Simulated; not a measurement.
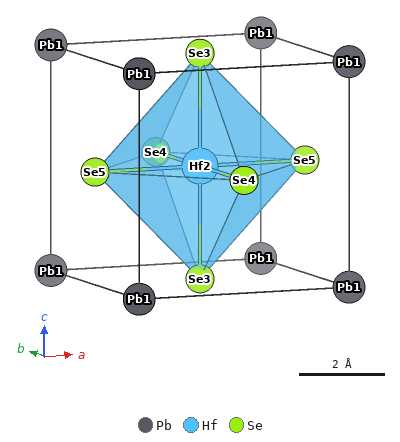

Fig. 1: The structure (polyhedral view of the cell of the calculation, seen slightly off an axis; polyhedra are completed across the faces of the cell; atoms are numbered from 1 in the order of the input).

# Two runs on HfPbSe3

System: HfPbSe3 (5 atoms in the cell).
Method of the first run: DFT PBEsol, scalar-relativistic, plane waves, PAW, no spin polarisation.

Text and figures count atoms from 1; the logs count them from 0 in places.

## Input, the first run
```yaml
crystal:
  lattice:
    - [5.38, 0.0, 0.0]
    - [0.0, 5.38, 0.0]
    - [0.0, 0.0, 5.38]
  atoms:
    - { symbol: Pb, position: [0.0, 0.0, 0.0] }
    - { symbol: Hf, position: [0.5, 0.5, 0.5] }
    - { symbol: Se, position: [0.5, 0.5, 0.0] }
    - { symbol: Se, position: [0.5, 0.0, 0.5] }
    - { symbol: Se, position: [0.0, 0.5, 0.5] }
basis:
  ecutwfc: 420
kpoints:
  mp_grid: { grid: [4, 4, 4] }
hamiltonian:
  xc: pbesol
scf:
  occupations: { method: gaussian, width: 0.05 }
output:
  forces: true
  stress: true
  eigenvalues: true
```

Launched with:
```bash
dft run input.yaml --threads 1 --pin off --max-ram 1228MiB --backend cpu --events-out ev --progress --plain --runs-dir out
```

Hardware: 1 thread of an x86-64 CPU, shared host.

## Output, shortened to warnings, some set-up lines, iterations and results (the first run)
```
Basis set: ecut = 420 eV, 2969 PW (Γ), exchange–correlation on 72×72×72 points (8 copies of the dense FFT grid, shifted against one another)
Symmetry: 48 space group operations
k-points: 10 of 64
Initial density: superposition of atomic densities (neutral atoms: chi_scale 0, normalization atom), corrected by the library's trained network
[...]
SCF iter   1: F=—  HF=-43628.328457 eV  |F-HF|=—  |Δ(HF+E_count)|=         —  Δρ=3.25e-3  dr2=3.63e-2  ethr=1.77e-3  ⟨swp⟩=6.1  Hψ=1787  notcnv=0  defer=3
SCF iter   2: F=—  HF=-43628.321131 eV  |F-HF|=—  |Δ(HF+E_count)|=   7.33e-3  Δρ=1.46e-3  dr2=7.55e-3  ethr=4.12e-5  ⟨swp⟩=2.1  Hψ=759  notcnv=0  defer=8
SCF iter   3: F=—  HF=-43628.319512 eV  |F-HF|=—  |Δ(HF+E_count)|=   1.62e-3  Δρ=4.88e-4  dr2=5.93e-4  ethr=8.58e-6  ⟨swp⟩=2.0  Hψ=728  notcnv=0  defer=2
SCF iter   4: F=—  HF=-43628.319251 eV  |F-HF|=—  |Δ(HF+E_count)|=   2.60e-4  Δρ=2.71e-4  dr2=1.34e-4  ethr=6.73e-7  ⟨swp⟩=2.0  Hψ=938  notcnv=0  defer=2
SCF iter   5: F=—  HF=-43628.319233 eV  |F-HF|=—  |Δ(HF+E_count)|=   1.79e-5  Δρ=9.80e-5  dr2=2.71e-5  ethr=1.53e-7  ⟨swp⟩=2.0  Hψ=713  notcnv=0  defer=2
SCF iter   6: F=—  HF=-43628.319176 eV  |F-HF|=—  |Δ(HF+E_count)|=   5.74e-5  Δρ=2.83e-5  dr2=1.90e-6  ethr=3.08e-8  ⟨swp⟩=2.0  Hψ=601  notcnv=0  defer=2
SCF iter   7: F=—  HF=-43628.319177 eV  |F-HF|=—  |Δ(HF+E_count)|=   9.97e-7  Δρ=8.01e-6  dr2=3.23e-7  ethr=2.16e-9  ⟨swp⟩=2.0  Hψ=761  notcnv=0  defer=2
SCF iter   8: F=-43628.319177 eV  HF=-43628.319177 eV  |F-HF|=1.23e-8  |Δ(HF+E_count)|=   1.08e-8  Δρ=2.58e-6  dr2=2.53e-8  ethr=1.14e-10  ⟨swp⟩=7.1  Hψ=2124  notcnv=0
SCF 1 converged in 8 iterations: F = -43628.319177 eV  dr2 = 2.53e-8
SCF converged after 8 iterations
Free energy (F): -43628.319177 eV
Harris-Foulkes:  -43628.319177 eV  (|F-HF|=1.23e-8)
Internal energy: -43628.317572 eV  (E = F + TS)
E sigma→0 (E₀):  -43628.318374 eV
Entropy (-TS):   -0.001605 eV (-0.321 meV/atom)
Fermi energy:    8.055637 eV
--- Per-component energies (eV) ---
  E_band       = -1526.018860
  E_kinetic    = 1051.928055
  E_local      = -16950.016367  (includes V_loc(G=0)·N_el)
  E_nonlocal   = -2666.281479
  E_hartree    = 7987.188977
  E_xc         = -820.670454
  E_vxc        = -684.849450  (∫ρ·V_xc dr)
  E_paw        = -22660.797026  (= ΣΔE_a)
  E_vpaw       = 1748.818934  (= ΣTr[D̂ρ^β])
  E_aug_tail   = -0.001667  (compensation charges beyond the density's cutoff)
  E_ewald      = -9574.006170
  E_core_change = 4.338559  (= ΣΔE_core)
  E_smearing   = -0.001605  (= −TS)
  E_closure    = -0.000000  (closes the sum)
  Σ components = -43628.319177   (vs F -43628.319177, Δ=0.00e0)
--- Forces (eV/Å), atoms counted from 1 ---
  atom   1  Pb    -0.00000000     0.00000000     0.00000000
  atom   2  Hf     0.00000000     0.00000000     0.00000000
  atom   3  Se     0.00000000    -0.00000000     0.00000000
  atom   4  Se    -0.00000000    -0.00000000     0.00000000
  atom   5  Se     0.00000000     0.00000000     0.00000000
  max |Σ_I F_I| component: 2.85e-28 eV/Å
--- Stress (GPa, compression-positive) ---
       -7.385825       0.000000       0.000000
        0.000000      -7.385825       0.000000
        0.000000       0.000000      -7.385825
  P = ⅓ Tr σ = -7.3858 GPa (-73.858 kbar)
```

For the second run the input was changed thus:
```diff
-    - [5.38, 0.0, 0.0]
-    - [0.0, 5.38, 0.0]
-    - [0.0, 0.0, 5.38]
+    - [5.1293752654, 0.0, 0.0]
+    - [0.0, 5.1293752654, 0.0]
+    - [0.0, 0.0, 5.1293752654]
```

Predict how the results change.

With the same functional and potentials, the second run lies 107.8 meV per atom lower. The gap on the mesh goes from 0.10 to 0.04 eV. The pressure goes from −7.39 to 0.08 GPa. The volume per atom goes from 31.14 to 26.99 Å³. The number of SCF iterations is the same. The plane waves at Γ go from 2969 to 2601.

## Output, shortened to warnings, some set-up lines, iterations and results (the second run)
```
Basis set: ecut = 420 eV, 2601 PW (Γ), exchange–correlation on 72×72×72 points (8 copies of the dense FFT grid, shifted against one another)
Symmetry: 48 space group operations
k-points: 10 of 64
Initial density: superposition of atomic densities (neutral atoms: chi_scale 0, normalization atom), corrected by the library's trained network
[...]
SCF iter   1: F=—  HF=-43628.863665 eV  |F-HF|=—  |Δ(HF+E_count)|=         —  Δρ=3.42e-3  dr2=2.74e-2  ethr=1.77e-3  ⟨swp⟩=6.6  Hψ=1790  notcnv=0  defer=4
SCF iter   2: F=—  HF=-43628.858722 eV  |F-HF|=—  |Δ(HF+E_count)|=   4.94e-3  Δρ=1.21e-3  dr2=2.72e-3  ethr=3.12e-5  ⟨swp⟩=2.0  Hψ=777  notcnv=0  defer=12
SCF iter   3: F=—  HF=-43628.858455 eV  |F-HF|=—  |Δ(HF+E_count)|=   2.66e-4  Δρ=6.30e-4  dr2=1.25e-3  ethr=3.09e-6  ⟨swp⟩=2.0  Hψ=943  notcnv=0  defer=3
SCF iter   4: F=—  HF=-43628.858033 eV  |F-HF|=—  |Δ(HF+E_count)|=   4.22e-4  Δρ=3.46e-4  dr2=2.44e-4  ethr=1.42e-6  ⟨swp⟩=4.6  Hψ=1335  notcnv=0  defer=16
SCF iter   5: F=—  HF=-43628.857988 eV  |F-HF|=—  |Δ(HF+E_count)|=   4.57e-5  Δρ=9.24e-5  dr2=1.98e-5  ethr=2.77e-7  ⟨swp⟩=2.2  Hψ=834  notcnv=0  defer=16
SCF iter   6: F=—  HF=-43628.857963 eV  |F-HF|=—  |Δ(HF+E_count)|=   2.42e-5  Δρ=3.79e-5  dr2=3.53e-6  ethr=2.25e-8  ⟨swp⟩=2.0  Hψ=710  notcnv=0  defer=16
SCF iter   7: F=—  HF=-43628.857964 eV  |F-HF|=—  |Δ(HF+E_count)|=   4.99e-7  Δρ=1.60e-5  dr2=9.08e-7  ethr=4.01e-9  ⟨swp⟩=2.0  Hψ=736  notcnv=0  defer=16
SCF iter   8: F=-43628.857964 eV  HF=-43628.857964 eV  |F-HF|=4.36e-8  |Δ(HF+E_count)|=   8.16e-8  Δρ=4.60e-6  dr2=7.17e-8  ethr=1.14e-10  ⟨swp⟩=9.6  Hψ=2671  notcnv=0
SCF 1 converged in 8 iterations: F = -43628.857964 eV  dr2 = 7.17e-8
SCF converged after 8 iterations
Free energy (F): -43628.857964 eV
Harris-Foulkes:  -43628.857964 eV  (|F-HF|=4.36e-8)
Internal energy: -43628.853240 eV  (E = F + TS)
E sigma→0 (E₀):  -43628.855602 eV
Entropy (-TS):   -0.004723 eV (-0.945 meV/atom)
Fermi energy:    10.034005 eV
--- Per-component energies (eV) ---
  E_band       = -1353.975618
  E_kinetic    = 1065.112766
  E_local      = -16196.882542  (includes V_loc(G=0)·N_el)
  E_nonlocal   = -2666.332463
  E_hartree    = 7694.899520
  E_xc         = -826.670163
  E_vxc        = -692.708596  (∫ρ·V_xc dr)
  E_paw        = -22661.518521  (= ΣΔE_a)
  E_vpaw       = 1747.024029  (= ΣTr[D̂ρ^β])
  E_aug_tail   = -0.001828  (compensation charges beyond the density's cutoff)
  E_ewald      = -10041.798568
  E_core_change = 4.338559  (= ΣΔE_core)
  E_smearing   = -0.004723  (= −TS)
  E_closure    = -0.000000  (closes the sum)
  Σ components = -43628.857964   (vs F -43628.857964, Δ=0.00e0)
--- Forces (eV/Å), atoms counted from 1 ---
  atom   1  Pb     0.00000000     0.00000000     0.00000000
  atom   2  Hf     0.00000000     0.00000000     0.00000000
  atom   3  Se     0.00000000    -0.00000000     0.00000000
  atom   4  Se     0.00000000    -0.00000000    -0.00000000
  atom   5  Se     0.00000000    -0.00000000    -0.00000000
  max |Σ_I F_I| component: 7.38e-29 eV/Å
--- Stress (GPa, compression-positive) ---
        0.080494       0.000000       0.000000
        0.000000       0.080494       0.000000
        0.000000       0.000000       0.080494
  P = ⅓ Tr σ = 0.0805 GPa (0.805 kbar)
```

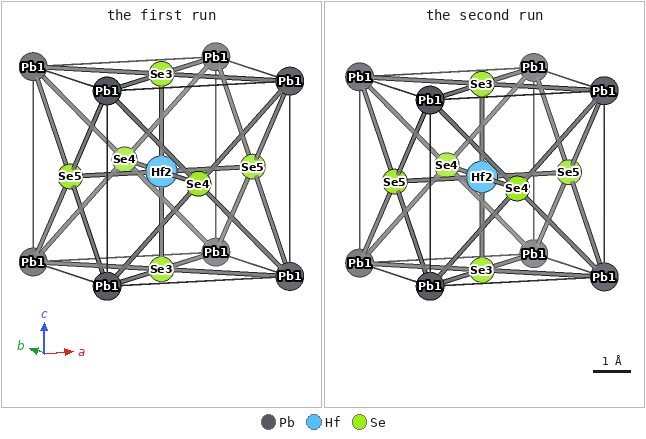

Fig. 2: The two input geometries at one scale (ball-and-stick view of the cell of the calculation, seen slightly off an axis). The atoms keep their places relative to the cell (all moves are under 0.005 Å). The volume changes by −13.3 %, with a = b = c 5.380 → 5.129 Å (−4.7 %). Among the contacts that change: Pb1–Se3 3.804 → 3.627 Å, Hf2–Se3 2.690 → 2.565 Å.

## The two runs side by side

```csv
quantity,the first run,the second run
outcome,converged,converged
free energy per atom (eV),−8725.6638,−8725.7716
"energy per atom, smearing taken to zero (eV)",−8725.6637,−8725.7711
gap on the mesh (eV),0.10,0.04
pressure (GPa),−7.39,0.08
volume per atom (Å³),31.14,26.99
largest force (eV/Å),0.000,0.000
SCF iterations,8,8
irreducible k-points,10,10
plane waves at Γ,2969,2601
wall time (shared host),4.7 s,5.6 s
```

For both runs: Spin–orbit coupling is left out, which matters for Hf and Pb. For the first run: The cell is under a tension of 7.4 GPa at this level, so it is not at its equilibrium volume.
